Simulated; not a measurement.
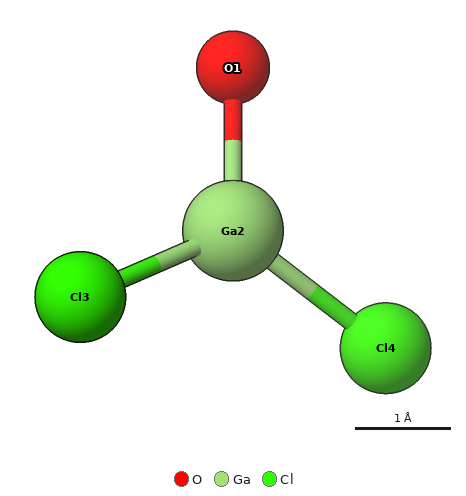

The input geometry (ball-and-stick view, seen at an oblique angle; atoms are numbered from 1 in the order of the input). Sticks mark near contacts. Bond lengths as drawn: Cl–Ga 2.11 Å and Ga–O 1.79 Å.

# Run report: GaCl$_{2}$O, single-point calculation

GaCl$_{2}$O, multiplicity 2, computed with BLYP/def2-SVP, UKS.

The geometry was optimised with wB97X-V/def2-SVP.

Input
```yaml
crystal:
  periodic: [false, false, false]
  atoms:
    - {symbol: O, position_ang: [0.747374, 1.057288, 1.314000]}
    - {symbol: Ga, position_ang: [0.036495, 0.017909, 0.035552]}
    - {symbol: Cl, position_ang: [0.760676, -1.955638, -0.182011]}
    - {symbol: Cl, position_ang: [-1.488845, 0.819941, -1.187842]}
basis:
  gaussian: {orbitals: def2-SVP}
magnetization: {spin_polarized: true, initial_magnetization: 1}
hamiltonian: {xc: {name: BLYP}}
```

Run as:
```bash
dft run in.yaml --threads 1 --pin off --max-ram 3480MiB --events-out events.jsonl --progress --plain --runs-dir runs
```

The program's output
```
Functional definition: BLYP
  name "BLYP"
  parameter beta = 0.0042
  parameter a = 0.04918
  parameter b = 0.132
  parameter c = 0.2533
  parameter d = 0.349
  exchange = b88_x(beta = beta)
  correlation = lyp_c(a = a, b = b, c = c, d = d)
888 factors; their error is unknown
mean field evaluation 1: about -79438.4103 eV, gradient 6.0e1 eV
mean field evaluation 2: about -79180.4836 eV, gradient 1.5e2 eV
mean field evaluation 4: about -79454.4956 eV, gradient 2.1e1 eV
mean field evaluation 8: about -79456.8266 eV, gradient 4.2e-1 eV
mean field evaluation 16: about -79456.7788 eV, gradient 1.3e-4 eV
mean field evaluation 32: about -79456.6928 eV, gradient 3.4e-1 eV
mean field -79456.77884665 eV, -2919.9827648751 hartree, gradient 7.4e-6 eV, S^2 0.753652; 6 other end points of the search recorded, 0 dependent functions left out
reference -79456.77914099 eV, -2919.9827756922 hartree; 37, 36 occupied and 45, 46 virtual orbitals, 888 factors
Total energy: -79456.77914099 eV, -2919.9827756922 hartree
```

Key numbers

- outcome: converged
- total energy: −2919.982776 hartree
- basis functions: 82
- ⟨S²⟩: 0.754
- SCF solution under orbital rotations: stable
- hardware: 1 thread of Arm Neoverse V2, 24 GiB of memory available, shared host
- wall time: 7.5 s
- peak memory: 0.16 GiB
